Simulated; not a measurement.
**What a change does: single-point calculation on LiNaH**

System: LiNaH, multiplicity 2.
Method of run A: UKS PBE-D4/def2-SVPD.

Text and figures count atoms from 1; the logs count them from 0 in places.

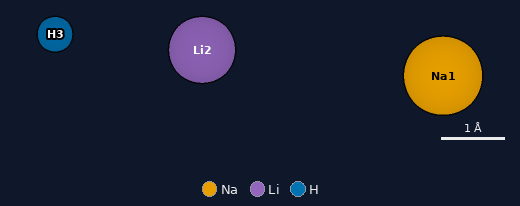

**Figure 1.** The structure (ball-and-stick view, seen at a tilt; atoms are numbered from 1 in the order of the input).

Input, run A:
```yaml
crystal:
  periodic: [false, false, false]
  atoms:
    - { symbol: Na, position_ang: [-3.952, 0.0, 0.0] }
    - { symbol: Li, position_ang: [0.0, 0.0, 0.0] }
    - { symbol: H, position_ang: [2.41, 0.0, 0.0] }
magnetization:
  spin_polarized: true
  initial_magnetization: 1
basis:
  gaussian: { orbitals: def2-SVPD }
hamiltonian:
  xc: pbe
  dispersion: d4
output:
  forces: true
```

Launched with:
```bash
dft run input.yaml --threads 1 --pin off --max-ram 2560MiB --backend cpu --events-out ev --progress --plain --runs-dir out
```

Hardware: 1 thread of Arm Neoverse V2, 24 GiB of memory available, shared host.

Output (run A):
```
Engine: dft, aarch64-unknown-linux-gnu
Functional definition: PBE
  parameter kappa = 0.804
  parameter beta = 0.06672455060314922
  exchange = pbe_x(kappa = kappa, mu = beta*pi^2/3)
  correlation = pbe_c(beta = beta)
408 factors; their error is unknown
mean field evaluation 1: about -4627.1532 eV, gradient 1.1e1 eV
mean field evaluation 2: about -4610.7843 eV, gradient 1.0e1 eV
mean field evaluation 4: about -4627.4096 eV, gradient 7.6e0 eV
mean field evaluation 8: about -4629.1947 eV, gradient 6.3e-1 eV
mean field evaluation 16: about -4629.1472 eV, gradient 5.3e-4 eV
mean field evaluation 32: about -4621.3449 eV, gradient 1.6e1 eV
mean field evaluation 64: about -4629.1450 eV, gradient 1.5e-1 eV
mean field evaluation 96: about -4629.1090 eV, gradient 9.0e-1 eV
mean field -4629.14719232 eV, -170.1180215693 hartree, gradient 5.7e-6 eV, S^2 0.757400; 8 other end points of the search recorded, 0 dependent functions left out
the calculation of the forces begins
reference -4629.14725013 eV, -170.1180236936 hartree; 8, 7 occupied and 30, 31 virtual orbitals, 408 factors
Total energy: -4629.43929227 eV, -170.1287560443 hartree
Atom 0 at    -3.952000     0.000000     0.000000 Å, force     0.198509     0.000000    -0.000000 eV/Å
Atom 1 at     0.000000     0.000000     0.000000 Å, force     1.010025    -0.000000     0.000000 eV/Å
Atom 2 at     2.410000     0.000000     0.000000 Å, force    -1.208534     0.000000    -0.000000 eV/Å
Dipole moment:    -2.058891    -0.000000    -0.000000 e Å
```

For run B the input was changed thus:
```diff
-    - { symbol: H, position_ang: [2.41, 0.0, 0.0] }
+    - { symbol: H, position_ang: [1.988, 0.0, 0.0] }
```

Predict how the results change.

With the same method and basis, run B lies 7.4 kcal/mol lower. The largest force goes from 1.209 to 0.309 eV/Å. On the same kind of shared host run B took about 0.5 times as long.

Output (run B):
```
Engine: dft, aarch64-unknown-linux-gnu
Functional definition: PBE
  parameter kappa = 0.804
  parameter beta = 0.06672455060314922
  exchange = pbe_x(kappa = kappa, mu = beta*pi^2/3)
  correlation = pbe_c(beta = beta)
408 factors; their error is unknown
mean field evaluation 1: about -4627.9219 eV, gradient 1.1e1 eV
mean field evaluation 2: about -4609.6729 eV, gradient 1.1e1 eV
mean field evaluation 4: about -4628.7366 eV, gradient 6.3e0 eV
mean field evaluation 8: about -4629.7162 eV, gradient 5.6e-2 eV
mean field evaluation 16: about -4629.6586 eV, gradient 4.9e-5 eV
mean field evaluation 32: about -4629.6584 eV, gradient 3.9e-2 eV
mean field -4629.65856052 eV, -170.1368140037 hartree, gradient 1.6e-5 eV, S^2 0.751093; 3 other end points of the search recorded, 0 dependent functions left out
the calculation of the forces begins
reference -4629.65861715 eV, -170.1368160848 hartree; 8, 7 occupied and 30, 31 virtual orbitals, 408 factors
Total energy: -4629.76221359 eV, -170.1406231838 hartree
Atom 0 at    -3.952000     0.000000     0.000000 Å, force    -0.017778    -0.000000    -0.000000 eV/Å
Atom 1 at     0.000000     0.000000     0.000000 Å, force     0.308526     0.000000     0.000000 eV/Å
Atom 2 at     1.988000     0.000000     0.000000 Å, force    -0.290747    -0.000000    -0.000000 eV/Å
Dipole moment:    -2.041457    -0.000000     0.000000 e Å
```

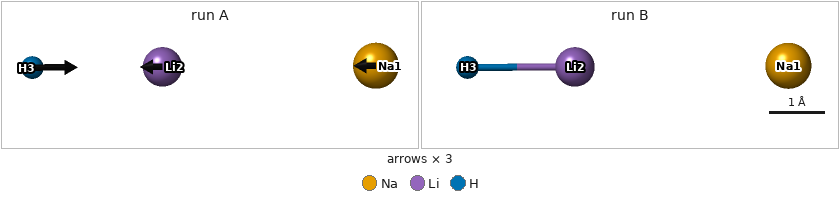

**Figure 2.** The two input geometries at one scale (ball-and-stick view, seen at a tilt). The black arrows on the first give the shifts of the atoms after the best rigid fit, magnified 3 times. H3 moves most after the best rigid fit: 0.28 Å. Largest moves by element: H 0.28 Å, Na 0.14 Å, Li 0.14 Å. Among the contacts that change: Li2–H3 2.410 → 1.988 Å.

The two runs side by side:

```csv
quantity,run A,run B
outcome,converged,converged
total energy (hartree),−170.128756,−170.140623
⟨S²⟩,0.757,0.751
largest force (eV/Å),1.209,0.309
basis functions,38,38
wall time (shared host),4.6 s,2.3 s
```
